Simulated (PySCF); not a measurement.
**C₃H₅FOSi: geometry relaxation**

- system: C₃H₅FOSi, SMILES O[SiH2]C#CCF
- method: PBE0-D3(BJ)/def2-SVP geometry optimisation, gas phase (PySCF 2.14.0)

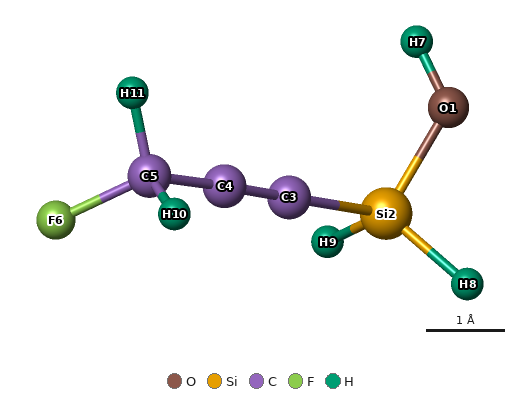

The input geometry (ball-and-stick view, seen at a tilt; atoms are numbered from 1 in the order of the input). Bond lengths as drawn: C–C 1.26 to 1.41 Å, C–F 1.38 Å, C–H 1.08 to 1.11 Å, C–Si 1.84 Å, H–O 0.97 Å, H–Si 1.45 to 1.47 Å and O–Si 1.60 Å.

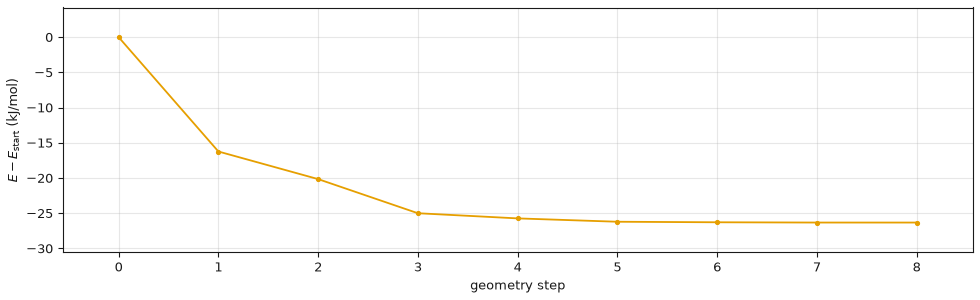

Progress of the relaxation, step by step (steps are counted from 0).

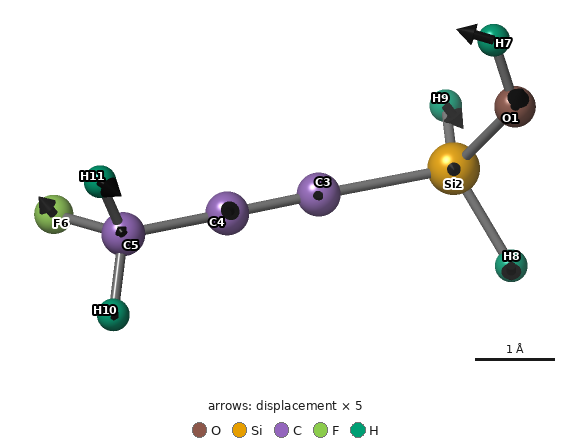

The starting structure with the displacements as black arrows, magnified 5 times (ball-and-stick view, seen at a tilt). The two geometries are laid on each other by the best rigid fit. After 8 geometry steps the energy has fallen by 26.3 kJ/mol. The largest force component goes from 5.2 to 0.016 eV/Å. The largest move after the best rigid fit is that of H7, 0.10 Å. By element the largest moves are H 0.10 Å, O 0.09 Å, F 0.07 Å, C 0.06 Å, Si 0.03 Å. Distances before and after: O1–Si2 1.595 → 1.661 Å, C4–C5 1.414 → 1.457 Å, C3–C4 1.258 → 1.219 Å, Si2–H8 1.449 → 1.484 Å. Among the angles that change: Si2–O1–H7 124.6° → 116.9°, H8–Si2–H9 117.5° → 111.1°, O1–Si2–H8 102.3° → 105.9°. (Atoms are counted from 1 in the order of the input.)

The input that produced these results follows, with the program's output.

**Input**
```
{"job": {"xc": "PBE0", "basis": "def2-SVP", "d3": "d3bj", "grid": 1, "shake": 0.01, "kind": "geom"}, "charge": 0, "multiplicity": 1}
O     -2.658740     1.078540    -0.389600
Si    -1.995940    -0.370270    -0.307320
C     -0.171700    -0.215650    -0.092650
C      1.074980    -0.098910     0.030210
C      2.475680    -0.008840     0.197610
F      2.931360    -0.892770     1.150010
H     -2.584260     1.754700     0.295590
H     -2.291180    -0.918620    -1.615870
H     -2.491560    -1.110480     0.867840
H      2.996030    -0.239210    -0.719380
H      2.753450     0.995680     0.567910
```

The first line tells a small driver script what to run in PySCF; the rest is the geometry in Å.

Launched with:
```bash
OMP_NUM_THREADS=1 python <driver script> task.json out
```

**Log**
```
step   0  E = -581.09752963  max force = 0.100939
step   1  E = -581.10371274  max force = 0.014381
step   2  E = -581.10520567  max force = 0.010415
step   3  E = -581.10705066  max force = 0.003970
step   4  E = -581.10732977  max force = 0.002822
step   5  E = -581.10751115  max force = 0.000807
step   6  E = -581.10753997  max force = 0.000744
step   7  E = -581.10755450  max force = 0.000714
step   8  E = -581.10755510  max force = 0.000303
optimisation converged
```

**Trajectory as extended XYZ (Å, eV, eV/Å), 9 frames, from step=0 to step=8**
```
11
Properties=species:S:1:pos:R:3:forces:R:3 step=0 energy=-15812.46919
O    -2.6587    1.0785   -0.3896   -1.0910   2.5363   0.1026
Si   -1.9959   -0.3703   -0.3073    1.2434  -0.9558   0.4876
C    -0.1717   -0.2157   -0.0926    3.6097   0.2223   0.2887
C     1.0750   -0.0989    0.0302   -5.1905  -0.4940  -0.5627
C     2.4757   -0.0088    0.1976    1.1978   0.1616   1.3435
F     2.9314   -0.8928    1.1500    0.0194  -0.2251   0.0952
H    -2.5843    1.7547    0.2956    0.0360  -0.3484  -0.1946
H    -2.2912   -0.9186   -1.6159   -0.1192  -0.6414  -0.4963
H    -2.4916   -1.1105    0.8678   -0.1087  -0.4268   0.1221
H     2.9960   -0.2392   -0.7194    0.3965   0.0656  -0.8245
H     2.7534    0.9957    0.5679    0.0068   0.1058  -0.3615
11
Properties=species:S:1:pos:R:3:forces:R:3 step=1 energy=-15812.63745
O    -2.6966    1.2909   -0.4591   -0.1088  -0.2325  -0.2521
Si   -1.9687   -0.2032   -0.3898    0.1851   0.4858  -0.0576
C    -0.1414   -0.0439   -0.2070   -0.0025  -0.6910   0.4701
C     1.0200   -0.2561    0.1172    0.0183   0.7395  -0.4388
C     2.4661   -0.1939    0.3091   -0.0133  -0.3133   0.1482
F     2.9120   -1.0745    1.2567   -0.0088  -0.0602   0.0393
H    -2.5765    1.8916    0.2749    0.0715   0.1202   0.2352
H    -2.2576   -0.8446   -1.6912   -0.1037  -0.1092  -0.0080
H    -2.4329   -0.9939    0.7866   -0.0171  -0.0763  -0.0582
H     2.9769   -0.4233   -0.6445   -0.0340   0.1013   0.0268
H     2.7369    0.8266    0.6312    0.0133   0.0357  -0.1050
11
Properties=species:S:1:pos:R:3:forces:R:3 step=2 energy=-15812.67807
O    -2.7050    1.2916   -0.4565   -0.0307  -0.0125  -0.0291
Si   -1.9681   -0.1963   -0.3878    0.0992   0.2399  -0.0767
C    -0.1424   -0.0523   -0.1905   -0.0929  -0.5106   0.3277
C     1.0292   -0.2278    0.1086    0.0895   0.5355  -0.3178
C     2.4747   -0.1938    0.3053   -0.0631  -0.2037   0.1365
F     2.9004   -1.0847    1.2547   -0.0263   0.0385  -0.0515
H    -2.5804    1.8866    0.2878    0.0238  -0.0179   0.0261
H    -2.2741   -0.8522   -1.6827   -0.0299  -0.0358   0.0217
H    -2.4394   -0.9989    0.7776   -0.0144  -0.0489  -0.0198
H     2.9803   -0.4221   -0.6493    0.0130   0.0101   0.0020
H     2.7630    0.8253    0.6172    0.0319   0.0053  -0.0190
11
Properties=species:S:1:pos:R:3:forces:R:3 step=3 energy=-15812.72827
O    -2.7010    1.2950   -0.4352    0.0669   0.1475   0.1430
Si   -1.9718   -0.1944   -0.3729   -0.1297  -0.2042  -0.0211
C    -0.1541   -0.0906   -0.1461   -0.1238  -0.0976   0.0363
C     1.0419   -0.1517    0.0746    0.1370   0.1003  -0.0785
C     2.4831   -0.1781    0.2807    0.0283   0.0830  -0.0037
F     2.8564   -1.0883    1.2291    0.0048  -0.0067   0.0203
H    -2.5572    1.8678    0.3272   -0.0346  -0.0520  -0.1173
H    -2.3045   -0.8685   -1.6553    0.0679   0.0710  -0.0053
H    -2.4711   -1.0225    0.7656   -0.0053   0.0328   0.0248
H     2.9891   -0.4198   -0.6691    0.0009  -0.0624  -0.0462
H     2.8273    0.8266    0.5856   -0.0125  -0.0119   0.0479
11
Properties=species:S:1:pos:R:3:forces:R:3 step=4 energy=-15812.73587
O    -2.6804    1.2975   -0.4209    0.0504   0.0760   0.0868
Si   -1.9792   -0.2065   -0.3631   -0.1029  -0.1451   0.0041
C    -0.1606   -0.1183   -0.1322    0.0000  -0.0384   0.0131
C     1.0421   -0.1416    0.0630   -0.0062   0.0108  -0.0276
C     2.4834   -0.1674    0.2687    0.0253   0.0828  -0.0383
F     2.8533   -1.0784    1.2186    0.0058   0.0063   0.0034
H    -2.5286    1.8653    0.3423   -0.0220  -0.0221  -0.0687
H    -2.3085   -0.8663   -1.6525    0.0482   0.0568  -0.0139
H    -2.4996   -1.0314    0.7686    0.0031   0.0315   0.0146
H     2.9866   -0.4138   -0.6827    0.0039  -0.0404  -0.0052
H     2.8297    0.8364    0.5745   -0.0056  -0.0181   0.0318
11
Properties=species:S:1:pos:R:3:forces:R:3 step=5 energy=-15812.74080
O    -2.6432    1.3008   -0.3991    0.0026  -0.0223   0.0052
Si   -1.9916   -0.2270   -0.3481   -0.0140   0.0051   0.0083
C    -0.1706   -0.1648   -0.1149   -0.0002  -0.0051  -0.0096
C     1.0364   -0.1482    0.0527    0.0036  -0.0415   0.0293
C     2.4802   -0.1517    0.2505   -0.0038   0.0284  -0.0350
F     2.8645   -1.0556    1.2024    0.0037   0.0005   0.0023
H    -2.4790    1.8644    0.3625    0.0024   0.0069   0.0026
H    -2.3126   -0.8560   -1.6531    0.0032   0.0152  -0.0096
H    -2.5428   -1.0410    0.7756    0.0040   0.0064   0.0009
H     2.9819   -0.4004   -0.7017    0.0001   0.0046   0.0122
H     2.8151    0.8550    0.5575   -0.0016   0.0017  -0.0066
11
Properties=species:S:1:pos:R:3:forces:R:3 step=6 energy=-15812.74159
O    -2.6302    1.3003   -0.3888   -0.0117  -0.0295  -0.0083
Si   -1.9960   -0.2350   -0.3421    0.0144   0.0383   0.0031
C    -0.1741   -0.1853   -0.1093    0.0229  -0.0065  -0.0048
C     1.0338   -0.1609    0.0527   -0.0196  -0.0264   0.0220
C     2.4786   -0.1450    0.2425   -0.0123   0.0003  -0.0114
F     2.8795   -1.0418    1.1948    0.0033   0.0048  -0.0025
H    -2.4596    1.8628    0.3719    0.0074   0.0078   0.0149
H    -2.3176   -0.8509   -1.6529   -0.0077  -0.0001  -0.0030
H    -2.5565   -1.0448    0.7793    0.0014  -0.0061  -0.0020
H     2.9792   -0.3903   -0.7110    0.0009   0.0115   0.0047
H     2.8011    0.8665    0.5468    0.0011   0.0060  -0.0127
11
Properties=species:S:1:pos:R:3:forces:R:3 step=7 energy=-15812.74199
O    -2.6177    1.2965   -0.3709   -0.0172  -0.0149  -0.0073
Si   -2.0002   -0.2453   -0.3325    0.0248   0.0367   0.0004
C    -0.1776   -0.2122   -0.1021   -0.0041  -0.0038  -0.0091
C     1.0307   -0.1792    0.0537    0.0042   0.0005   0.0132
C     2.4764   -0.1343    0.2293   -0.0057  -0.0193   0.0124
F     2.9055   -1.0189    1.1811    0.0003   0.0074  -0.0055
H    -2.4364    1.8570    0.3888    0.0076   0.0020   0.0143
H    -2.3280   -0.8471   -1.6484   -0.0106  -0.0102   0.0039
H    -2.5681   -1.0536    0.7858   -0.0015  -0.0146  -0.0040
H     2.9736   -0.3724   -0.7274    0.0003   0.0095  -0.0067
H     2.7801    0.8850    0.5269    0.0018   0.0068  -0.0116
11
Properties=species:S:1:pos:R:3:forces:R:3 step=8 energy=-15812.74200
O    -2.6169    1.2910   -0.3568   -0.0113   0.0002   0.0013
Si   -2.0016   -0.2515   -0.3254    0.0139   0.0115   0.0021
C    -0.1785   -0.2233   -0.0998    0.0026   0.0017  -0.0092
C     1.0301   -0.1862    0.0530   -0.0052   0.0123   0.0035
C     2.4761   -0.1264    0.2193    0.0024  -0.0156   0.0143
F     2.9215   -1.0035    1.1703   -0.0009   0.0062  -0.0054
H    -2.4282    1.8502    0.4024    0.0044  -0.0026   0.0066
H    -2.3365   -0.8488   -1.6418   -0.0053  -0.0076   0.0046
H    -2.5678   -1.0631    0.7915   -0.0011  -0.0123  -0.0036
H     2.9698   -0.3602   -0.7402   -0.0005   0.0021  -0.0081
H     2.7702    0.8973    0.5116    0.0012   0.0040  -0.0061
```

**Results in brief**

- outcome: converged
- total energy: −581.107555 hartree
- dipole moment: 1.60 D
- point group: C1
- hardware: 1 CPU thread, shared host
- wall time: 44 s
- peak memory: 0.44 GiB

Hardware used: one thread of Arm Neoverse V1. The machine was shared with other jobs.
